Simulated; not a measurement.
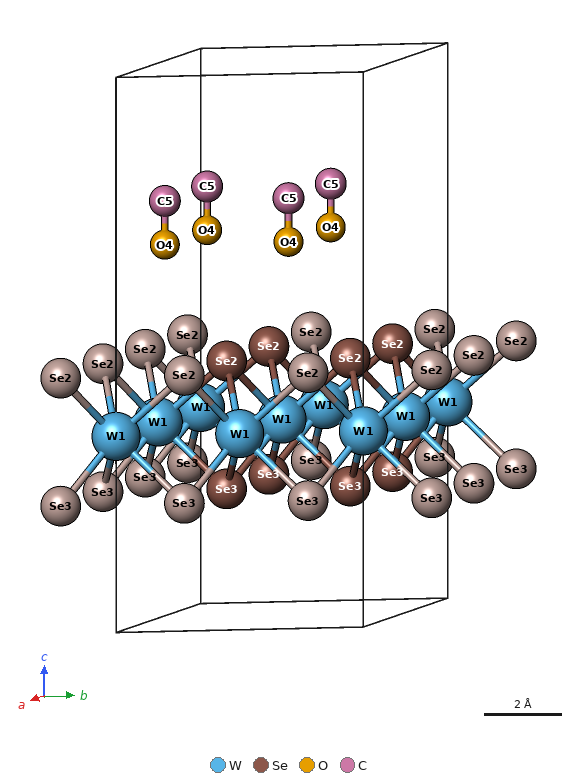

Figure 1. The input geometry (ball-and-stick view of the 2 × 2 repeat of the cell, with the vacuum cut short, seen slightly off an axis; neighbours outside the cell are drawn fainter; atoms are numbered from 1 in the order of the input). An atom can appear more than once, as a periodic image. Near neighbours in the periodic cell (some may lie outside the picture): W has 6 Se at 2.54 Å; Se has 3 W at 2.54 Å; O has 1 C at 1.15 Å; C has 1 O at 1.15 Å.

# Single-point calculation, with input and output: WCSe₂O

- system: WCSe₂O (slab, 5 atoms in the cell)
- method: DFT PBE+D3(BJ), scalar-relativistic, plane waves, PAW, PAW set soft_1, no spin polarisation

Figures and captions count atoms from 1; the log counts them from 0 in places.

The program's output
```
Engine: dft, x86_64-unknown-linux-gnu
Pseudopotentials: kind: paw
Pseudopotential: W, paw, valence charge 14, recommended cutoff 420 eV (normal), [file]
Pseudopotential: Se, paw, valence charge 16, recommended cutoff 420 eV (normal), [file]
Pseudopotential: O, paw, valence charge 6, recommended cutoff 420 eV (normal), [file]
Pseudopotential: C, paw, valence charge 4, recommended cutoff 420 eV (normal), [file]
Functional definition: PBE
  parameter kappa = 0.804
  parameter beta = 0.06672455060314922
  exchange = pbe_x(kappa = kappa, mu = beta*pi^2/3)
  correlation = pbe_c(beta = beta)
Crystal: 5 atoms, lattice volume = 207.740 Å³
Basis set: ecut = 420 eV, 4119 PW (Γ), exchange–correlation on 48×48×300 points (8 copies of the dense FFT grid, shifted against one another)
Bands: 34, of which v1, the nominal top of the filled ones, is band 28 counted from 1 (27 counted from 0)
Symmetry: 2 space group operations
Space group: Cm (ITA 8), of the structure as read, at distance tolerance 5.9e-5 Å
k-points: 25 of 81 (time reversal used)
Non-local potential: W, projectors of the file, l = 0: 3, l = 1: 2, l = 2: 2, l = 3: 1
Non-local potential: Se, projectors of the file, l = 0: 2, l = 1: 2, l = 2: 3, l = 3: 1
Non-local potential: O, projectors of the file, l = 0: 2, l = 1: 2, l = 2: 1
Non-local potential: C, projectors of the file, l = 0: 2, l = 1: 2, l = 2: 1
PAW form: soft (Blöchl's): semilocal exchange-correlation on the pseudo side does not see the compensation charge
PAW one-centre angular grid: W, 590 points (default); XC on 64 Gauss nodes
PAW one-centre angular grid: Se, 590 points (default); XC on 64 Gauss nodes
PAW one-centre angular grid: O, 110 points (default); XC on 64 Gauss nodes
PAW one-centre angular grid: C, 110 points (default); XC on 64 Gauss nodes
Initial wavefunctions: pseudopotential atomic-orbital guess
Functional: x = pbe(κ = 0.804, μ = 0.2195149727645171), c = pbe(β = 0.06672455060314922)
SCF iter   1: F=—  HF=-22144.485426 eV  |F-HF|=—  |Δ(HF+E_count)|=         —  Δρ=4.51e-2  dr2=3.45e0  ethr=3.10e-3  p=0.000 e·Å  D=2.86e-7 V/Å  ΔV_dip=-0.00 eV  dr2_dipole=8.41e-3  V_vac-E_F(+/−)=5.62/5.62 eV  ⟨swp⟩=8.6  Hψ=3834  notcnv=0
efield: sawtooth ramp at fractional position 0.8315 (placed from the atoms, in the widest stretch of the axis that holds none; the zero of the levels goes with the place), width 0.0400; the density the first Hamiltonian is built on has a dipole p = 0.000 e·Å; the dipole correction subtracts the counter field D = 2.86e-7 V/Å, which shifts the + side's vacuum level by -0.00 eV against the − side's; the planar-averaged density in the ramp window peaks in size at 3.1e-6 e/Å³
preconditioner: auto → none  [insulator: Δε(μ)=1.594 eV  Ē_g=8.962 eV  σ=0.050 eV  W_gap=1.00  n_scr=14 (ndim 8)  ℏωp=13.1 eV  f_vac=0.524  D(μ)=0.00/eV (n_scr^D=0)  ε∞_Penn≈3.1]
SCF iter   2: F=—  HF=-22144.044236 eV  |F-HF|=—  |Δ(HF+E_count)|=   4.41e-1  Δρ=3.47e-2  dr2=3.78e0  ethr=3.10e-3  p=0.069 e·Å  D=6.05e-2 V/Å  ΔV_dip=-1.34 eV  dr2_dipole=3.21e-1  V_vac-E_F(+/−)=3.29/4.64 eV  ⟨swp⟩=3.0  Hψ=1620  notcnv=0  defer=31
preconditioner: auto → LDOS  [insulator: Δε(μ)=0.114 eV  Ē_g=8.632 eV  σ=0.050 eV  W_gap=0.59  n_scr=14 (ndim 8)  ℏωp=13.1 eV  f_vac=0.536  D(μ)=1.89/eV (n_scr^D=8)  ε∞_Penn≈3.3  β→1.0]
SCF iter   3: F=—  HF=-22143.653565 eV  |F-HF|=—  |Δ(HF+E_count)|=   3.91e-1  Δρ=1.36e-2  dr2=1.18e0  ethr=3.10e-3  p=0.043 e·Å  D=3.78e-2 V/Å  ΔV_dip=-0.84 eV  dr2_dipole=3.04e-2  V_vac-E_F(+/−)=4.39/5.23 eV  ⟨swp⟩=2.8  Hψ=1585  notcnv=0  defer=29
SCF iter   4: F=—  HF=-22144.073514 eV  |F-HF|=—  |Δ(HF+E_count)|=   4.20e-1  Δρ=2.45e-2  dr2=3.49e0  ethr=2.11e-3  p=-0.186 e·Å  D=-1.62e-1 V/Å  ΔV_dip=3.61 eV  dr2_dipole=5.65e-1  V_vac-E_F(+/−)=6.28/2.67 eV  ⟨swp⟩=3.0  Hψ=1616  notcnv=0  defer=41  recentre
SCF iter   5: F=—  HF=-22143.580556 eV  |F-HF|=—  |Δ(HF+E_count)|=   4.93e-1  Δρ=7.07e-3  dr2=8.47e-1  ethr=2.11e-3  p=0.051 e·Å  D=4.47e-2 V/Å  ΔV_dip=-0.99 eV  dr2_dipole=2.09e-1  V_vac-E_F(+/−)=4.51/5.50 eV  ⟨swp⟩=3.0  Hψ=1610  notcnv=0  defer=30
SCF iter   6: F=—  HF=-22143.485152 eV  |F-HF|=—  |Δ(HF+E_count)|=   9.54e-2  Δρ=2.60e-3  dr2=2.66e-2  ethr=1.51e-3  p=-0.007 e·Å  D=-6.13e-3 V/Å  ΔV_dip=0.14 eV  dr2_dipole=4.60e-3  V_vac-E_F(+/−)=4.72/4.59 eV  ⟨swp⟩=2.2  Hψ=1159  notcnv=0  defer=26
SCF iter   7: F=—  HF=-22143.484913 eV  |F-HF|=—  |Δ(HF+E_count)|=   2.39e-4  Δρ=9.77e-4  dr2=1.54e-3  ethr=4.75e-5  p=-0.014 e·Å  D=-1.24e-2 V/Å  ΔV_dip=0.28 eV  dr2_dipole=4.59e-4  V_vac-E_F(+/−)=4.75/4.47 eV  ⟨swp⟩=2.0  Hψ=1040  notcnv=0  defer=32
SCF iter   8: F=—  HF=-22143.485565 eV  |F-HF|=—  |Δ(HF+E_count)|=   6.52e-4  Δρ=2.94e-4  dr2=1.68e-4  ethr=2.74e-6  p=-0.018 e·Å  D=-1.54e-2 V/Å  ΔV_dip=0.34 eV  dr2_dipole=4.77e-5  V_vac-E_F(+/−)=4.79/4.45 eV  ⟨swp⟩=2.0  Hψ=1078  notcnv=0  defer=32
SCF iter   9: F=—  HF=-22143.485686 eV  |F-HF|=—  |Δ(HF+E_count)|=   1.22e-4  Δρ=8.04e-5  dr2=5.16e-5  ethr=2.99e-7  p=-0.021 e·Å  D=-1.86e-2 V/Å  ΔV_dip=0.41 eV  dr2_dipole=1.46e-5  V_vac-E_F(+/−)=4.82/4.41 eV  ⟨swp⟩=2.0  Hψ=1168  notcnv=0  defer=32
SCF iter  10: F=—  HF=-22143.485571 eV  |F-HF|=—  |Δ(HF+E_count)|=   1.16e-4  Δρ=2.19e-5  dr2=1.72e-6  ethr=9.22e-8  p=-0.021 e·Å  D=-1.80e-2 V/Å  ΔV_dip=0.40 eV  dr2_dipole=4.73e-7  V_vac-E_F(+/−)=4.82/4.42 eV  ⟨swp⟩=2.1  Hψ=1019  notcnv=0  defer=32
SCF iter  11: F=—  HF=-22143.485571 eV  |F-HF|=—  |Δ(HF+E_count)|=   2.34e-7  Δρ=7.47e-6  dr2=1.33e-7  ethr=3.08e-9  p=-0.020 e·Å  D=-1.76e-2 V/Å  ΔV_dip=0.39 eV  dr2_dipole=8.78e-10  V_vac-E_F(+/−)=4.81/4.42 eV  ⟨swp⟩=2.0  Hψ=1094  notcnv=0  defer=32
SCF iter  12: F=-22143.485571 eV  HF=-22143.485571 eV  |F-HF|=7.67e-9  |Δ(HF+E_count)|=   8.42e-8  Δρ=2.94e-6  dr2=2.75e-8  ethr=1.79e-10  p=-0.020 e·Å  D=-1.76e-2 V/Å  ΔV_dip=0.39 eV  dr2_dipole=2.04e-10  V_vac-E_F(+/−)=4.81/4.42 eV  ⟨swp⟩=11.5  Hψ=3750  notcnv=0
SCF 1 converged in 12 iterations: F = -22143.485571 eV  dr2 = 2.75e-8
  greatest PAW one-centre occupation: 1.000 electrons in one spin orbital (limit 2), on the Se atom at site 1 (counted from 0), in its partial waves of l = 2
```

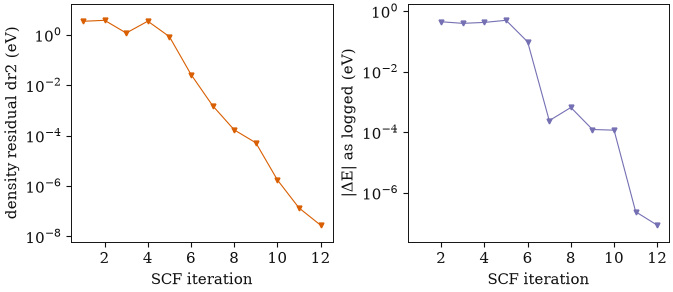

Figure 2. Convergence of the self-consistent field: density residual dr2 and size of the energy change against the SCF iteration. The residual comes down, with one marked jump up, by a factor of about 3, at step 4.

```
SCF converged after 12 iterations
Free energy (F): -22143.485571 eV
Harris-Foulkes:  -22143.485571 eV  (|F-HF|=7.67e-9)
Internal energy: -22143.485571 eV  (E = F + TS)
E sigma→0 (E₀):  -22143.485571 eV
Fermi energy:    1.606025 eV
Dipole field:    D = -0.017628 V/Å  (p = -0.020238 e·Å, saw-weighted, corrected)
Work function:   Φ+ = 4.8122 eV   Φ− = 4.4205 eV
Levels:          The Fermi level and band energies are counted from a zero that moves with the ramp; work functions are not
--- Per-component energies (eV) ---
  E_band       = -1474.221000
  E_kinetic    = 888.109340
  E_local      = -52165.715319  (includes V_loc(G=0)·N_el)
  E_nonlocal   = -654.803478
  E_hartree    = 25801.645150
  E_xc         = -552.538190
  E_vxc        = -555.841313  (∫ρ·V_xc dr)
  E_paw        = -13099.575275  (= ΣΔE_a)
  E_vpaw       = -588.065079  (= ΣTr[D̂ρ^β])
  E_aug_tail   = 0.000142  (compensation charges beyond the density's cutoff)
  E_efield     = 0.000178  (sawtooth field / dipole correction)
  E_vefield    = -1.172920  (∫n·V_field dr)
  E_ewald      = 17640.617256
  E_disp       = -1.225374  (pairwise vdW)
  E_smearing   = -0.000000  (= −TS)
  E_closure    = 0.000000  (closes the sum)
  Σ components = -22143.485571   (vs F -22143.485571, Δ=0.00e0)
--- Forces (eV/Å), atoms counted from 1 ---
  atom   1  W      0.00369692     0.00213442     0.01177055
  atom   2  Se     0.00172364     0.00099514    -0.03143775
  atom   3  Se    -0.00102776    -0.00059338    -0.00064585
  atom   4  O     -0.00659351    -0.00380677     1.55530693
  atom   5  C      0.00220078     0.00127062    -1.53500725
  max |Σ_I F_I| component: 1.34e-5 eV/Å
--- Band table (eV; the first three rows and the last of 25) ---
  k-point 0: bands = ["-73.0186", "-46.5758", "-46.5758", "-46.5715", "-46.5715", "-46.5432", "-46.5432", "-46.5388", "-46.5386", "-46.5300", "-46.5252", "-37.2762", "-37.1383", "-37.1379", "-23.6048", "-13.8477", "-12.6108", "-8.8491", "-5.5727", "-5.5724", "-5.2778", "-4.3425", "-1.3320", "-1.3317", "-1.2432", "-0.2019", "-0.2018", "0.5741", "3.9543", "3.9561", "4.1045", "4.1075", "4.5969", "4.6024"]
  k-point 1: bands = ["-73.0174", "-46.5758", "-46.5753", "-46.5715", "-46.5710", "-46.5434", "-46.5433", "-46.5390", "-46.5387", "-46.5297", "-46.5249", "-37.2705", "-37.1662", "-37.1445", "-23.5881", "-13.6625", "-12.5159", "-8.8107", "-5.7876", "-5.6033", "-5.0344", "-4.1673", "-1.8720", "-1.6245", "-1.1527", "-0.5043", "-0.2054", "0.5095", "3.4492", "3.6192", "3.8782", "4.2460", "4.2949", "4.5379"]
  k-point 2: bands = ["-73.0144", "-46.5758", "-46.5739", "-46.5715", "-46.5697", "-46.5439", "-46.5435", "-46.5395", "-46.5389", "-46.5291", "-46.5242", "-37.2561", "-37.2365", "-37.1610", "-23.5454", "-13.1512", "-12.2558", "-8.7123", "-6.2020", "-5.6798", "-4.4367", "-3.8159", "-3.0100", "-2.4365", "-1.1137", "-0.6944", "-0.6084", "0.1302", "2.9036", "3.4648", "3.5361", "3.6956", "4.3945", "4.8123"]
  k-point 24: bands = ["-73.0080", "-46.5755", "-46.5716", "-46.5711", "-46.5673", "-46.5449", "-46.5440", "-46.5404", "-46.5395", "-46.5278", "-46.5229", "-37.3641", "-37.2261", "-37.2108", "-23.4552", "-11.7654", "-11.5809", "-8.5039", "-6.7837", "-5.9325", "-5.2310", "-4.2187", "-3.2278", "-3.0811", "-2.1810", "-1.2152", "-1.0615", "0.4722", "2.2576", "3.3615", "3.8889", "3.9081", "4.7206", "5.0330"]
```

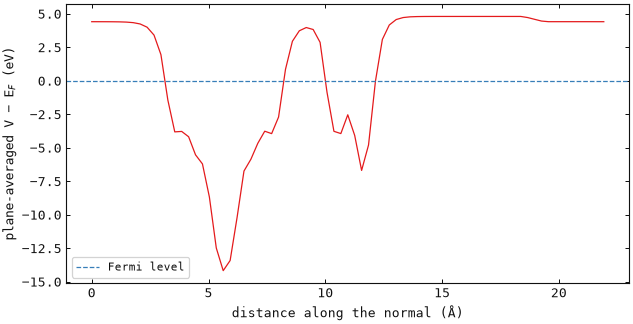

Figure 3. Plane average of the electrostatic potential energy of an electron across the cell, from the Fermi level. The vacuum level lies 4.81 eV above the Fermi level on the upper side and 4.42 eV on the lower.

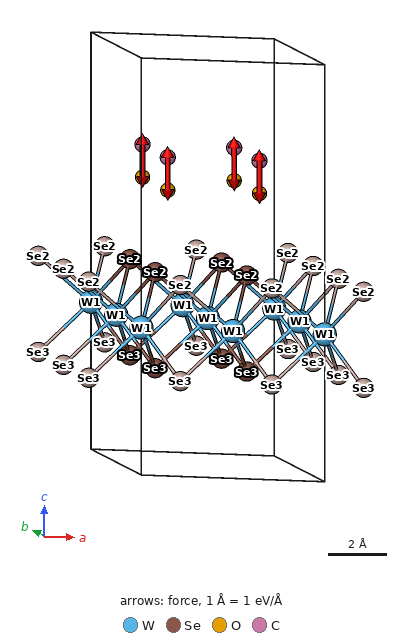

Figure 4. Forces on the atoms as red arrows (ball-and-stick view of the 2 × 2 repeat of the cell, with the vacuum cut short, seen slightly off an axis; neighbours outside the cell are drawn fainter; atoms are numbered from 1 in the order of the input); the smallest are left out. The largest act on O4 (1.56 eV/Å); C5 (1.54 eV/Å). The geometry is not a stationary point of this energy.

This output came from the following input.

Input file
```yaml
crystal:
  lattice:
    - [3.2857534058, 0.0, 0.0]
    - [-1.6428767029, 2.84554592, 0.0]
    - [0.0, 0.0, 22.2187093184]
  atoms:
    - { symbol: W, position: [0.0, 0.0, 0.2558364025] }
    - { symbol: Se, position: [0.3333333333, 0.6666666667, 0.3316443459] }
    - { symbol: Se, position: [0.3333333333, 0.6666666667, 0.180028459] }
    - { symbol: O, position: [0.3333333333, 1.1666666667, 0.4711664016] }
    - { symbol: C, position: [0.3333333333, 1.1666666667, 0.5229245836] }
basis:
  ecutwfc: 420
kpoints:
  mp_grid: { grid: [9, 9, 1] }
hamiltonian:
  xc: pbe
  pseudopotentials: { kind: paw, paw: { folder: soft_1 } }
  dispersion: d3bj
scf:
  occupations: { method: gaussian, width: 0.05 }
output:
  forces: true
  eigenvalues: true
efield:
  axis: 3
  dipole_correction: true
  ramp_width: 0.04
```

Run as:
```bash
dft run input.yaml --threads 1 --pin off --max-ram 3072MiB --backend cpu --events-out ev --progress --plain --runs-dir out
```

Key numbers

```json
{"quantity": "outcome", "value": "converged"}
{"quantity": "electrons treated", "value": "56"}
{"quantity": "free energy", "value": "−22143.4856 eV"}
{"quantity": "work function, top face", "value": "4.81 eV"}
{"quantity": "work function, bottom face", "value": "4.42 eV"}
{"quantity": "Fermi energy", "value": "1.606 eV"}
{"quantity": "gap on the k-point mesh", "value": "1.28 eV"}
{"quantity": "work function (upper face)", "value": "4.81 eV"}
{"quantity": "largest force (length of the vector)", "value": "1.555 eV/Å"}
{"quantity": "hardware", "value": "1 thread of Intel Xeon @ 2.50GHz (Skylake/Cascade Lake), 32 GiB of memory available, shared host"}
{"quantity": "wall time", "value": "20 s"}
{"quantity": "peak memory", "value": "0.53 GiB"}
```

Spin–orbit coupling is left out, which matters for W.
